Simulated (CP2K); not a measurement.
# C2H7AlFN (SMILES C[C](N)(F)[AlH2]): GFN1-xTB

What is the energy difference between two shapes of C2H7AlFN at GFN1-xTB? 

The calculation is run with CP2K 2026.2.

2 further runs of the same task are left out: 2 that didn't finish.

### Step 1. The molecule

C2H7AlFN: 12 atoms, total charge 0, spin state singlet. SMILES: `C[C](N)(F)[AlH2]`. The shape comes from a force field and isn't a relaxed structure. This is one conformer, not always the lowest.

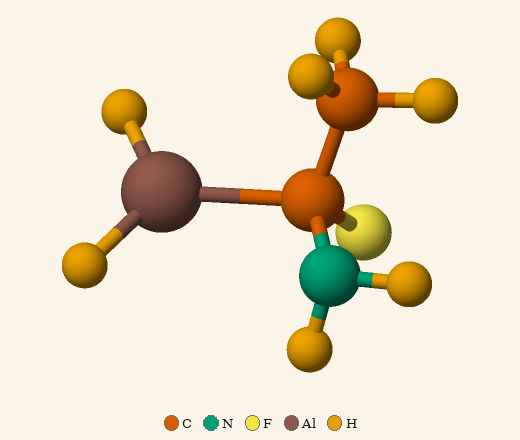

The structure, seen from a chosen angle (carbon orange, nitrogen teal, fluorine yellow, aluminium brown, hydrogen amber).

### Step 2. A single-point energy at GFN1-xTB

The input, mol.inp:

```
&GLOBAL
  PROJECT_NAME mol
  RUN_TYPE ENERGY
  PRINT_LEVEL MEDIUM
&END
&FORCE_EVAL
  METHOD Quickstep
  &DFT
    CHARGE 0
    MULTIPLICITY 1
    ! Quickstep
    &QS
      METHOD XTB
      EPS_DEFAULT 1.0E-10
      &XTB
        GFN_TYPE 1
        CHECK_ATOMIC_CHARGES F
      &END
    &END
    ! cluster boundary conditions
    &POISSON
      PERIODIC NONE
      POISSON_SOLVER ANALYTIC
    &END
    ! self-consistent field
    &SCF
      SCF_GUESS ATOMIC
      EPS_SCF 1.0E-06
      MAX_SCF 150
      &DIAGONALIZATION
        ALGORITHM STANDARD
      &END
      &MIXING
        METHOD BROYDEN_MIXING
        ALPHA 0.4
        NBUFFER 8
      &END
    &END
    &PRINT
      &MOMENTS
        PERIODIC F
        REFERENCE COM
        MAX_MOMENT 1
      &END
      &MO ON
        ENERGIES T
        OCCUPATION_NUMBERS T
        NDIGITS 6
        &EACH
          QS_SCF 0
        &END
        ADD_LAST NUMERIC
      &END
      &HIRSHFELD OFF
      &END
    &END
  &END
  ! structure
  &SUBSYS
    &CELL
      ABC [angstrom] 16.1 15.7 16
      PERIODIC NONE
    &END
    &COORD
      UNIT bohr
      C     -2.2417821     0.2760890     1.2468413
      C      0.1844373     0.6583806    -0.1496663
      N      2.2024758     0.7256548     1.6514317
      F      0.3042459     2.9088554    -1.5344576
      Al     0.7018443    -2.2451836    -2.5915704
      H     -2.6524196     2.0184165     2.5088004
      H     -2.2963952    -1.4006650     2.3687717
      H     -3.8404904     0.3331587    -0.1695084
      H      3.9580314     1.0754431     0.7759215
      H      2.0199283     2.2926157     2.9011075
      H     -1.3246980    -2.7213946    -4.7199689
      H      3.1301424    -4.0254946    -2.2232628
    &END
    &TOPOLOGY
      &CENTER_COORDINATES
      &END
    &END
  &END
&END
```

Started as:

```sh
OMP_NUM_THREADS=1 cp2k.psmp -i mol.inp -o mol.out
```

Output:

```text
CP2K| version string:                                       CP2K version 2026.2
[...]
 GLOBAL| Method name                                                        CP2K
[...]
 GLOBAL| Run type                                                         ENERGY
[...]
                             - Atoms:                                         12
[...]
                             - Spherical basis functions:                     39
[...]
 Number of electrons:                                                         30
[...]
     1 NoMix/Diag. 0.40E+00    0.0     0.34575439       -17.5466602452 -1.75E+01
[...]
    58 Broy./Diag. 0.40E+00    0.0     0.00000043       -17.6153716538 -8.55E-08
  *** SCF run converged in    58 steps ***
[...]
 TB_DIPOLE| Moment [Debye]         -0.08981756      -0.72948777       1.19448009
 TB_DIPOLE| Derivative [a.u.]       0.00000000       0.00000000       0.00000000
[...]
 ENERGY| Total FORCE_EVAL ( QS ) energy [hartree]            -17.615371653769593
[...]
```

Wall time 0.4 s (1 thread of Arm Neoverse V1, shared host).

### Step 3. The distorted shape, same level

The input, qs.inp:

```
&GLOBAL
   PROJECT_NAME qs
   RUN_TYPE ENERGY
   PRINT_LEVEL MEDIUM
&END GLOBAL
&FORCE_EVAL
   METHOD QUICKSTEP
   &DFT
      ! Quickstep
      &QS
         METHOD XTB
         EPS_DEFAULT 1.0E-10
         &XTB
            GFN_TYPE 1
            CHECK_ATOMIC_CHARGES F
         &END XTB
      &END QS
      &POISSON
         PERIODIC NONE
         POISSON_SOLVER ANALYTIC
      &END POISSON
      ! self-consistent field
      &SCF
         SCF_GUESS ATOMIC
         EPS_SCF 1.0E-06
         MAX_SCF 150
         &DIAGONALIZATION
            ALGORITHM STANDARD
         &END DIAGONALIZATION
         &MIXING
            METHOD BROYDEN_MIXING
            ALPHA 0.4
            NBUFFER 8
         &END MIXING
      &END SCF
      ! extra output
      &PRINT
         &MOMENTS
            PERIODIC F
            REFERENCE COM
            MAX_MOMENT 1
         &END MOMENTS
         &MO ON
            ENERGIES T
            OCCUPATION_NUMBERS T
            NDIGITS 6
            &EACH
               QS_SCF 0
            &END EACH
            ADD_LAST NUMERIC
         &END MO
         &HIRSHFELD OFF
         &END HIRSHFELD
      &END PRINT
   &END DFT
   &SUBSYS
      &CELL
         ABC 16.1 15.8 16.2
         PERIODIC NONE
      &END CELL
      &COORD
         UNIT bohr
         C     -2.2159401     0.4757896     1.2039710
         C      0.3447333     0.8531225    -0.3211816
         N      2.3331107     0.9957118     1.8142486
         F      0.4134116     2.8954346    -1.5618624
         Al     0.9839502    -2.4806170    -2.7174961
         H     -2.6609026     2.0028621     2.2565503
         H     -2.2621930    -1.5163332     2.3976259
         H     -3.9051436     0.1245084    -0.0630904
         H      3.8883704     0.9114508     0.8408242
         H      1.9744973     2.5045240     3.1189306
         H     -1.5980034    -2.9471923    -4.8681707
         H      3.1891528    -4.2705902    -2.2307461
      &END COORD
      &TOPOLOGY
         &CENTER_COORDINATES
         &END CENTER_COORDINATES
      &END TOPOLOGY
   &END SUBSYS
&END FORCE_EVAL
```

Started as:

```sh
OMP_NUM_THREADS=1 cp2k.psmp -i qs.inp -o qs.out
```

Output:

```text
CP2K| version string:                                       CP2K version 2026.2
[...]
 GLOBAL| Method name                                                        CP2K
[...]
 GLOBAL| Run type                                                         ENERGY
[...]
                             - Atoms:                                         12
[...]
                             - Spherical basis functions:                     39
[...]
 Number of electrons:                                                         30
[...]
     1 NoMix/Diag. 0.40E+00    0.0     0.37213997       -17.4968093223 -1.75E+01
[...]
    51 Broy./Diag. 0.40E+00    0.0     0.00000056       -17.5658697174  4.10E-07
  *** SCF run converged in    51 steps ***
[...]
 TB_DIPOLE| Moment [Debye]          0.34499265      -0.58598066       0.73486885
 TB_DIPOLE| Derivative [a.u.]       0.00000000       0.00000000       0.00000000
[...]
 ENERGY| Total FORCE_EVAL ( QS ) energy [hartree]            -17.565869717421663
[...]
```

It took 0.38 s on 1 thread of Arm Neoverse V1, shared host.

### Step 4. Outcome

Level: GFN1-xTB.

```
                                                  quantity         value
                                 first shape: total energy  -17.61537 Eh
    first shape: dipole moment (from atomic charges alone)        1.40 D
                                  first shape: HOMO energy     -10.82 eV
                            first shape: dispersion energy  -9.49 kJ/mol
                             distorted shape: total energy  -17.56587 Eh
distorted shape: dipole moment (from atomic charges alone)        1.00 D
                              distorted shape: HOMO energy     -10.83 eV
                        distorted shape: dispersion energy  -9.39 kJ/mol
                    energy change with the atoms displaced      1.347 eV
```

What this shows: With the atoms displaced the energy rises by 1.35 eV (130 kJ/mol). The first shape isn't relaxed at this level, so the change isn't measured from a minimum. The dipole (first shape) comes from point charges on the atoms alone, without atomic dipoles, so it is partial. The dipole (distorted shape) comes from point charges on the atoms alone, without atomic dipoles, so it is partial.
